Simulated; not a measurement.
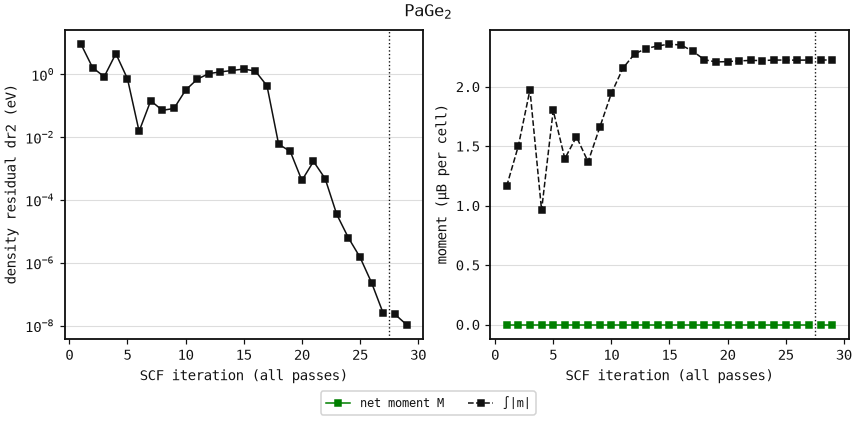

The plot shows the SCF iterations of a calculation: density residual dr2, magnetic moments. The dotted line parts a first SCF on fewer bands from the closing SCF on all bands, which starts from the first one's density. dr2 is the charge part; the magnetisation has a residual of its own.

The run: PaGe₂ (Cmcm, 6 atoms in the cell), by DFT PBE+U, scalar-relativistic, plane waves, PAW; cutoff 420 eV, 4×4×4 k-mesh, Gaussian smearing of 0.05 eV, collinear spins, U = 3 eV on Pa f.

Was self-consistency reached?

Answer. It converged, after 29 iterations in all. There are 2 passes, of 27 and 2 iterations. In pass 1, the residual falls unevenly and jumps up by a factor of two or more 5 times on the way down. The program keeps the magnetisation out of the quasi-Newton mixer until iteration 16 and then restarts the mixer with it.

What happens to the magnetisation?

Answer. The net moment stays at 0.00 μB per cell. ∫|m| ends at 2.2 μB, so the local moments cancel.

Cost: the PBE+U single point behind this (6 atoms in its input) took 47 s of wall time on 4 threads (processor not recorded). The program was a development build.
